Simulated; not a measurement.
## Run report: TaN, single-point calculation

TaN (8 atoms in the cell), set up with DFT, PBE, paw_fr, spin-orbit coupling, Ueff = 5 eV on Ta d.

The structure was built on a prototype by a generator; it need not be a known phase.

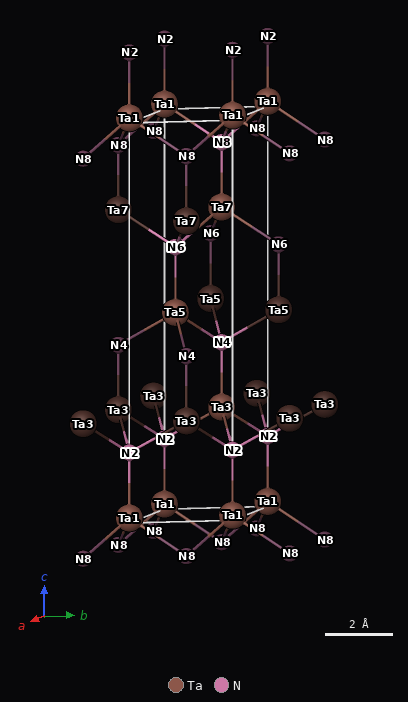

*The structure (ball-and-stick view of the cell of the calculation, seen slightly off an axis; neighbours outside the cell are drawn fainter; atoms are numbered from 1 in the order of the input).*

Near neighbours in the crystal (not all of them lie inside the picture): Ta has 4 N at 1.98 to 2.12 Å; N has 4 Ta at 1.98 to 2.12 Å.

Input:
```yaml
crystal:
  lattice:
    - [3.1618835964, 0.0, 0.0]
    - [-1.5809417982, 2.7382715183, 0.0]
    - [0.0, 0.0, 12.174180783]
  atoms:
    - { symbol: Ta, position: [0.0, 0.0, 0.0124309704] }
    - { symbol: "N", position: [0.0, 0.0, 0.1761282482] }
    - { symbol: Ta, position: [0.3333333333, 0.6666666667, 0.2620764295] }
    - { symbol: "N", position: [0.3333333333, 0.6666666667, 0.4243643519] }
    - { symbol: Ta, position: [0.6666666667, 0.3333333333, 0.5124309704] }
    - { symbol: "N", position: [0.6666666667, 0.3333333333, 0.6761282482] }
    - { symbol: Ta, position: [0.3333333333, 0.6666666667, 0.7620764295] }
    - { symbol: "N", position: [0.3333333333, 0.6666666667, 0.9243643519] }
basis:
  ecutwfc: 420
kpoints:
  mp_grid: { grid: [18, 18, 4] }
hamiltonian:
  xc: pbe
  hubbard: { sites: [{ species: Ta, l: d, u_eff: 5.0 }], double_counting: fll }
  pseudopotentials: { kind: paw_fr }
scf:
  occupations: { method: gaussian, width: 0.1 }
  mixing: { algorithm: broyden, beta: 0.05, ndim: 4 }
output:
  forces: true
  eigenvalues: true
  stress: true
magnetization:
  noncollinear: true
  spin_orbit: true
```

Run as:
```bash
dft run input.yaml --threads 1 --pin off --max-ram 2560MiB --backend cpu --events-out ev --progress --plain --runs-dir out
```

The program's output:
```
Ta: projections on atomic orbitals take those of the free atom [Kr 4d10 4f14] 5s2 5p6 5d3 6s2, of charge +0.00 (hamiltonian.pseudopotentials.projection_atoms); the dataset's partial waves leave at most 1.2e-6 of an orbital's norm unspanned inside its sphere
N: projections on atomic orbitals take those of the free atom [He] 2s2 2p3, of charge +0.00 (hamiltonian.pseudopotentials.projection_atoms); the dataset's partial waves leave at most 3.0e-12 of an orbital's norm unspanned inside its sphere
Engine: dft, x86_64-unknown-linux-gnu
Pseudopotentials: kind: paw_fr
Pseudopotential: Ta, paw_fr, valence charge 13, recommended cutoff 420 eV (normal), Ta.paw#standard-fr
Pseudopotential: N, paw_fr, valence charge 5, recommended cutoff 420 eV (normal), N.paw#standard-fr
Functional definition: PBE
  parameter kappa = 0.804
  parameter beta = 0.06672455060314922
  exchange = pbe_x(kappa = kappa, mu = beta*pi^2/3)
  correlation = pbe_c(beta = beta)
non-collinear run that drives no moment, with spin-orbit: no starting moment large enough to seed its density (crystal.atoms[].spin), no starting occupations that ask for one, no magnetisation constraint and no magnetic field, so the semilocal B_xc is pinned to zero
Error: memory limit exceeded: the `energy derivatives` phase needs 2.64 GiB against the run's memory maximum of 2.50 GiB; largest carriers: hubbard atomic tables 0.76 GiB, hubbard raw tables 0.76 GiB, wavefunctions 0.60 GiB, unmodelled-tail allowance 0.28 GiB, ion tables 0.06 GiB; this run sums exchange and correlation above basis.xc_grid: 1 (its plan line states the level, which a resume's fixed deck keeps): xc box scratch, where this phase holds it, is freed by typing basis.xc_grid: 1 where that is served, the dense box, on which forces and the stress change with where the atoms sit on the grid; above 1 it holds sets of fields, each of the dense FFT grid's size, one where xc_sum_sets_ram_shed is told, and more where that grid is small for the threads, which a lower --threads can ease, or where more sets divide its points along the first axis more evenly among the threads; basis.xc_grid: 2 can take less where it holds more than four sets; beside a kernel that the sum folds it holds no such fields, which stand under nonlocal-correlation fold; on files that bring a core charge a lower level frees more under converged xc re-evaluation or converged xc re-evaluation excess, where this phase holds it, and far more under ion tables or, behind the SCF, source scf tables, which hold that charge on the exchange–correlation grid, the cube of the level in points for each point of the dense grid (where the key is left out runs that use forces, runs that use the stress, dielectric runs by a finite field, finite-displacement phonons, runs of phonons.displacement_patterns under a GGA or a meta-GGA, phonons by method: dfpt, dielectric runs by the response, runs on support functions, runs on PAW files under a meta-GGA or a hybrid on one, runs at kind: all_electron or under a hybrid on a GGA, runs under a text's formulas of a gradient, and runs on PAW files that evaluate rPW86 or Becke's exchange or LYP's correlation can take a finer level, which can go by the root key accuracy; a number is taken as typed; a frozen pass over a finer state takes that state's level too); a lower level also moves a phonon response's frequencies, a U that a linear-response series measures and a field's Born charges, by the response (dielectric, § Limitations, in the input reference) or by a finite field; with basis.ecutrho_ratio left out a phonons.method: dfpt run under a GGA can take a denser grid at level 1, and more memory; under checkpoint.post_process_only, output.atomic_orbital_hamiltonian's pass stands at its saved state's level: that level is lowered only in the run that saves the state, and a lower --threads takes less chiefly on a dense grid that is small for the threads; wavefunction blocks cannot be spilled: the DFT+U terms tabulate every k-point at once
with nothing else changed it takes a maximum of at least 2.64 GiB, with nothing to spare, and 2.90 GiB leaves up to a tenth: --max-ram 2.90GiB where that set the maximum, else more of the term that did, and with no share typed, where 2.90 GiB is over 0.88 of the host's memory or its container's limit, a share of 0.88 or more that holds the maximum too (--max-ram-frac F), where one does; The budget is ten elevenths of this run's memory maximum, which was set by `override`, `--max-ram`. Only more of that lifts it, as far as the next of its terms, where there is one: `probe`, the memory found free on the host or within its container's limit (plus what this process already holds); `hard-limit-fraction`, `--max-ram-frac`'s share of the host's memory or its container's limit, at most the whole. Or run on fewer --threads (every phase holds memory for each worker), or reduce the deck (k-points, bands, cutoff, basis.xc_grid; a resume cannot: its deck is fixed); --dry-run prints the memory plan (there is none under scf.eigensolver.kind: dense, nor of a phonons: deck that is refused for the q-mesh of its integrals; under relax.cell it leaves out what runs after the relaxation; the manual's page Python interface lists what else it leaves out, under The engine at run.memory_plan())
```

What the run reported:

- outcome: refused by the program
- space group (tolerance 0.01 Å): P6₃mc (186)
- hardware: 1 thread of Intel Xeon (Sapphire Rapids), 16 GiB of memory available, shared host

The program refused the input: “memory limit exceeded: the `energy derivatives` phase needs 2.64 GiB against the run's memory maximum of 2.50 GiB; largest carriers: hubbard atomic tables 0.76 GiB, hubbard raw tables 0.76 GiB, wavefunctions 0.60 GiB, unmodelled-tail allowance 0.28 GiB, ion tables 0.06 GiB …”

The run behind this (8 atoms in its input) lasted 11 s of wall time on one thread of Intel Xeon Platinum 8488C (Sapphire Rapids). The machine was shared, so the time is rough. The program was a development build.
